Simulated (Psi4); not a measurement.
**SSn (SnS): BLYP/def2-TZVP (core potential)**

Aim: the vertical singlet–triplet gap of SSn (SnS) at BLYP/def2-TZVP (core potential), from 2 runs. The job is set up through a QCSchema input.

The calculation is run with Psi4 1.11.

**1. Starting point**

SSn has 2 atoms, charge 0, and is taken as a singlet. As SMILES, `[S][Sn]`. The bond length is the measured one.

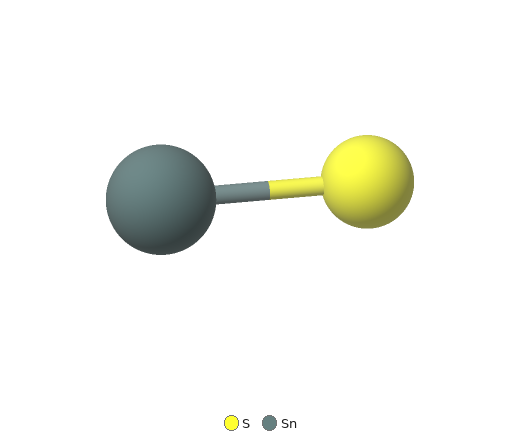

The structure, seen from a chosen angle (sulfur yellow, tin teal).

**2. Energy and forces at BLYP/def2-TZVP (core potential)**

job.json

```json
{
 "schema_name": "qcschema_input",
 "schema_version": 1,
 "molecule": {
  "schema_name": "qcschema_molecule",
  "schema_version": 2,
  "symbols": ["S", "Sn"],
  "geometry": [0.0, 0.0, 0.0, 0.0, 0.0, 4.17445414],
  "molecular_charge": 0,
  "molecular_multiplicity": 1,
  "fix_symmetry": "c1"
 },
 "driver": "gradient",
 "model": {
  "method": "blyp",
  "basis": "def2-TZVP"
 },
 "keywords": {
  "puream": true,
  "e_convergence": 1e-09,
  "d_convergence": 1e-08,
  "scf_type": "pk",
  "dft_radial_points": 99,
  "dft_spherical_points": 590,
  "scf_properties": ["MAYER_INDICES", "WIBERG_LOWDIN_INDICES", "LOWDIN_CHARGES"]
 }
}
```

Command:

```console
$ psi4 --qcschema job.json -n 1 --memory 1600MB
```

stdout, cut to the lines that bear on the results:

```text
[...]
    !!!  WARNING: ECP capability is in beta. Please check occupations closely.  !!!
[...]
  Running in c1 symmetry.
[...]
  Nuclear repulsion =   84.322401970380739
[...]
  Multiplicity = 1
[...]
  Nalpha       = 19
  Nbeta        = 19
[...]
    Number of basis functions: 87
[...]
 WARNING: Atomic UHF is not converging! Try casting from a smaller basis or call Rob at CCMST.
   -------------------------
[...]
   @RKS iter   1:  -612.20860964032420   -9.55529e-01   9.74635e-03 DIIS/ADIIS
[...]
   @RKS iter  13:  -612.51159672754056   -9.09495e-13   3.19147e-09 DIIS
[...]
    Orbital Energies [Eh]
    ---------------------
    Doubly Occupied:
       1A    -88.079296     2A     -7.641752     3A     -5.666941
       4A     -5.666941     5A     -5.666688     6A     -4.908805
       7A     -3.289884     8A     -3.289884     9A     -3.280668
      10A     -0.950558    11A     -0.950558    12A     -0.947518
      13A     -0.943438    14A     -0.943438    15A     -0.599755
      16A     -0.389939    17A     -0.228985    18A     -0.226048
      19A     -0.226048
[...]
  @RKS Final Energy:  -612.51159672754056
   => Energetics <=
    Nuclear Repulsion Energy =             84.3224019703807386
    One-Electron Energy =               -1094.9578946045112389
    Two-Electron Energy =                 441.8066944780508152
    DFT Exchange-Correlation Energy =     -43.6827985714608644
    Empirical Dispersion Energy =           0.0000000000000000
    VV10 Nonlocal Energy =                  0.0000000000000000
    Total Energy =                       -612.5115967275405637
[...]
 Multipole Moments:
 ------------------------------------------------------------------------------------
     Multipole            Electronic (a.u.)      Nuclear  (a.u.)        Total (a.u.)
 ------------------------------------------------------------------------------------
 L = 1.  Multiply by 2.5417464519 to convert [e a0] to [Debye]
 Dipole X            :         -0.0000000            0.0000000           -0.0000000
 Dipole Y            :          0.0000000            0.0000000            0.0000000
 Dipole Z            :         34.6046592          -33.3971580            1.2075012
 Magnitude           :                                                    1.2075012
[...]
  -Total Gradient:
     Atom            X                  Y                   Z
    ------   -----------------  -----------------  -----------------
       1        0.000000000216    -0.000000000060     0.017607602467
       2       -0.000000000216     0.000000000060    -0.017607738442
[...]
```

The result, in JSON:

```text
{
 "driver": "gradient",
 "model": {
  "method": "blyp",
  "basis": "def2-TZVP"
 },
 "success": true,
 "return_result": [2.1572259313559255e-10, -5.965675422158378e-11, 0.01760760246726839, -2.158969395639204e-10, 5.97504129806874e-11, -0.01760773844197505],
 "properties": {
  "calcinfo_nbasis": 87,
  "calcinfo_nmo": 87,
  "calcinfo_nalpha": 19,
  "calcinfo_nbeta": 19,
  "calcinfo_natom": 2,
  "nuclear_repulsion_energy": 84.32240197038074,
  "return_energy": -612.5115967275406,
  "return_gradient": [2.1572259313559255e-10, -5.965675422158378e-11, 0.01760760246726839, -2.158969395639204e-10, 5.97504129806874e-11, -0.01760773844197505],
  "scf_one_electron_energy": -1094.9578946045112,
  "scf_two_electron_energy": 441.8066944780508,
  "scf_xc_energy": -43.682798571460864,
  "scf_dipole_moment": [-1.3966800135960138e-08, 3.9339103582774965e-09, 1.2075011638205737],
  "scf_total_energy": -612.5115967275406,
  "scf_total_gradient": [2.1572259313559255e-10, -5.965675422158378e-11, 0.01760760246726839, -2.158969395639204e-10, 5.97504129806874e-11, -0.01760773844197505],
  "scf_iterations": 13
 }
}
```

Run time: 8.4 s. Hardware: 1 thread of Intel Xeon 6975P-C (Granite Rapids), shared host; peak memory 0.56 GiB.

**3. The triplet: a single-point energy at UBLYP/def2-TZVP (core potential)**

ssn.json

```json
{
 "schema_name": "qcschema_input",
 "schema_version": 1,
 "molecule": {
  "schema_name": "qcschema_molecule",
  "schema_version": 2,
  "symbols": ["S", "Sn"],
  "geometry": [0.0, 0.0, 0.0, 0.0, 0.0, 4.17445414],
  "molecular_charge": 0,
  "molecular_multiplicity": 3,
  "fix_symmetry": "c1"
 },
 "driver": "energy",
 "model": {
  "method": "blyp",
  "basis": "def2-TZVP"
 },
 "keywords": {
  "reference": "uks",
  "puream": true,
  "e_convergence": 1e-09,
  "d_convergence": 1e-08,
  "scf_type": "pk",
  "dft_radial_points": 99,
  "dft_spherical_points": 590,
  "maxiter": 200,
  "scf_properties": ["QUADRUPOLE", "MULLIKEN_CHARGES", "MAYER_INDICES"]
 }
}
```

Command:

```console
$ psi4 --qcschema ssn.json -n 1 --memory 1600MB
```

stdout, cut to the lines that bear on the results:

```text
[...]
    !!!  WARNING: ECP capability is in beta. Please check occupations closely.  !!!
[...]
  Running in c1 symmetry.
[...]
  Nuclear repulsion =   84.322401970380739
[...]
  Multiplicity = 3
[...]
  Nalpha       = 20
  Nbeta        = 18
[...]
    Number of basis functions: 87
[...]
 WARNING: Atomic UHF is not converging! Try casting from a smaller basis or call Rob at CCMST.
   -------------------------
[...]
   @UKS iter   1:  -612.08831669819699   -8.35236e-01   9.49058e-03 ADIIS/DIIS
[...]
   @UKS iter  22:  -612.40412442716070    4.09273e-12   4.84376e-09 DIIS
[...]
   @S^2 Observed:                2.004816765E+00
[...]
  @UKS Final Energy:  -612.40412442716070
   => Energetics <=
    Nuclear Repulsion Energy =             84.3224019703807386
    One-Electron Energy =               -1094.3936078534743501
    Two-Electron Energy =                 441.3693718534057098
    DFT Exchange-Correlation Energy =     -43.7022903974727726
    Empirical Dispersion Energy =           0.0000000000000000
    VV10 Nonlocal Energy =                  0.0000000000000000
    Total Energy =                       -612.4041244271606956
[...]
 Multipole Moments:
 ------------------------------------------------------------------------------------
     Multipole            Electronic (a.u.)      Nuclear  (a.u.)        Total (a.u.)
 ------------------------------------------------------------------------------------
 L = 1.  Multiply by 2.5417464519 to convert [e a0] to [Debye]
 Dipole X            :         -0.0000022            0.0000000           -0.0000022
 Dipole Y            :          0.0000027            0.0000000            0.0000027
 Dipole Z            :         33.5368948          -33.3971580            0.1397368
 Magnitude           :                                                    0.1397368
 L = 2.  Multiply by 1.3450342976 to convert [e a0^2] to [Debye ang]
 Quadrupole XX       :        -27.8259716            0.0000000          -27.8259716
 Quadrupole XY       :          1.0063113            0.0000000            1.0063113
[...]
  Mulliken Charges: (a.u.)
   Center  Symbol    Alpha    Beta     Spin     Total
       1     S     8.60812  7.59634  1.01178 -0.20445
       2    SN    11.39188 10.40366  0.98822  0.20445
   Total alpha = 20.00000, Total beta = 18.00000, Total charge =  0.00000
  Mayer Bond Indices:
  Total Bond Index:
  Irrep: 1 Size: 2 x 2
                 1                   2
[...]
```

The result, in JSON:

```text
{
 "driver": "energy",
 "model": {
  "method": "blyp",
  "basis": "def2-TZVP"
 },
 "success": true,
 "return_result": -612.4041244271607,
 "properties": {
  "calcinfo_nbasis": 87,
  "calcinfo_nmo": 87,
  "calcinfo_nalpha": 20,
  "calcinfo_nbeta": 18,
  "calcinfo_natom": 2,
  "nuclear_repulsion_energy": 84.32240197038074,
  "return_energy": -612.4041244271607,
  "scf_one_electron_energy": -1094.3936078534744,
  "scf_two_electron_energy": 441.3693718534057,
  "scf_xc_energy": -43.70229039747277,
  "scf_dipole_moment": [-2.1564329498258107e-06, 2.7118068675729526e-06, 0.13973682955487732],
  "scf_total_energy": -612.4041244271607,
  "scf_iterations": 22
 }
}
```

It took 8.4 s on 1 thread of Intel Xeon 6975P-C (Granite Rapids), shared host; peak memory 0.57 GiB.

**4. Outcome**

Level: BLYP/def2-TZVP (core potential).

| quantity | value |
| --- | --- |
| singlet: total energy | -612.51160 Eh |
| singlet: dipole moment | 3.07 D |
| singlet: HOMO energy | -6.15 eV |
| singlet: LUMO energy | -3.05 eV |
| singlet: HOMO–LUMO gap | 3.10 eV |
| singlet: largest force on an atom | 0.905 eV/Å |
| triplet: total energy | -612.40412 Eh |
| triplet: dipole moment | 0.36 D |
| triplet: HOMO energy (highest over α and β) | -3.40 eV |
| triplet: ⟨S²⟩ | 2.005 |
| vertical energy of the triplet above the singlet | 2.924 eV |

In words: At this shape the triplet lies 2.92 eV (67 kcal/mol) above the singlet. The largest force (singlet) is 0.91 eV/Å: the shape isn't a stationary point for this species at this level.
